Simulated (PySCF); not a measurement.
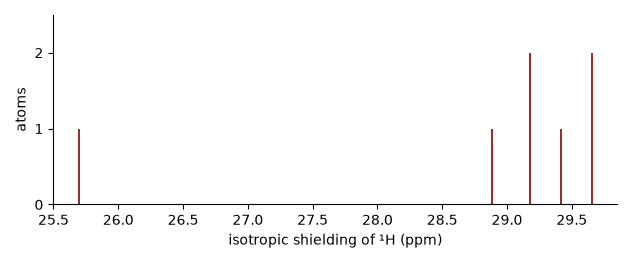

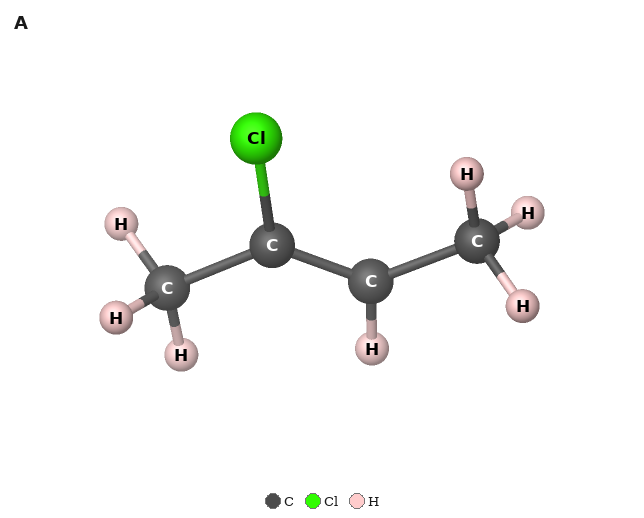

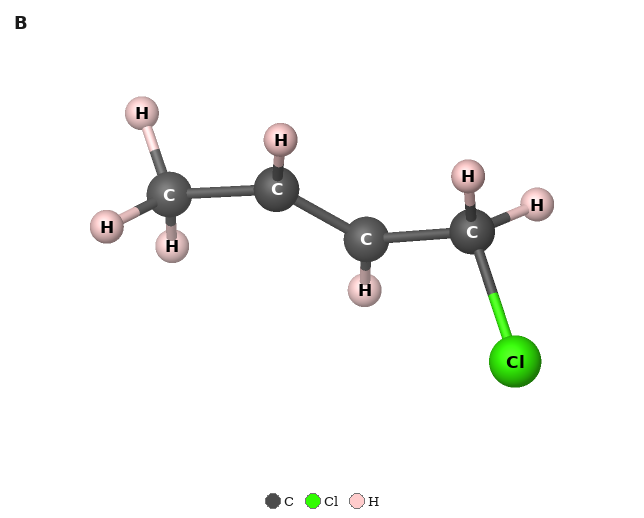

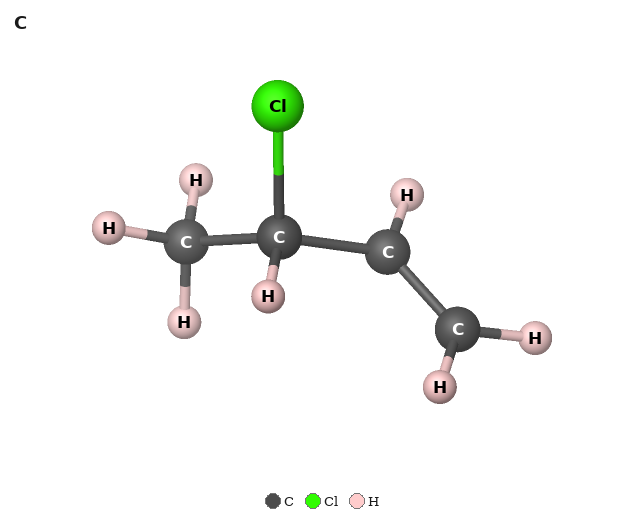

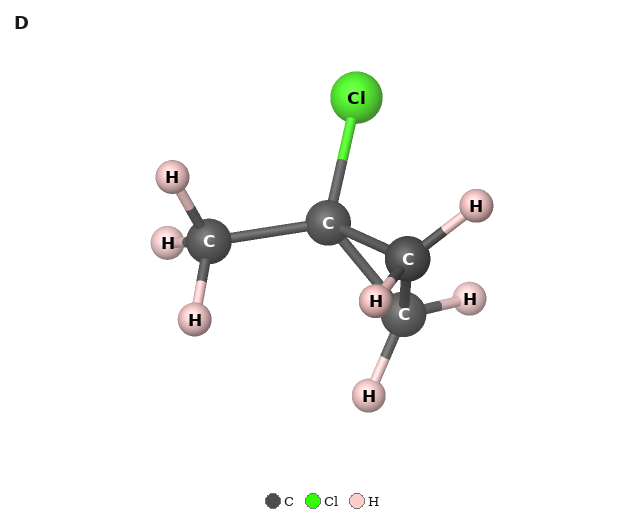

The sticks are computed shieldings of one of the molecules, for one fixed geometry (PBE0-D3(BJ)/def2-SVP) with near-equal lines merged to their mean. Low shielding means a high chemical shift. Method: GIAO PBE0/pcSseg-1 NMR shielding, non-relativistic, gas phase (PySCF 2.14.0).

> Match the spectrum to a structure.

A, `C/C=C(/C)Cl`. Its 7 H atoms give lines at 25.70, 28.89, 29.18 (2 atoms), 29.42, 29.65 (2 atoms) ppm.

Timing: 4 timed runs behind this (PBE0/pcSseg-1 NMR shielding; inputs of 12 atoms) took 7.7 to 9.5 s of wall time each, on one thread (processor not recorded).
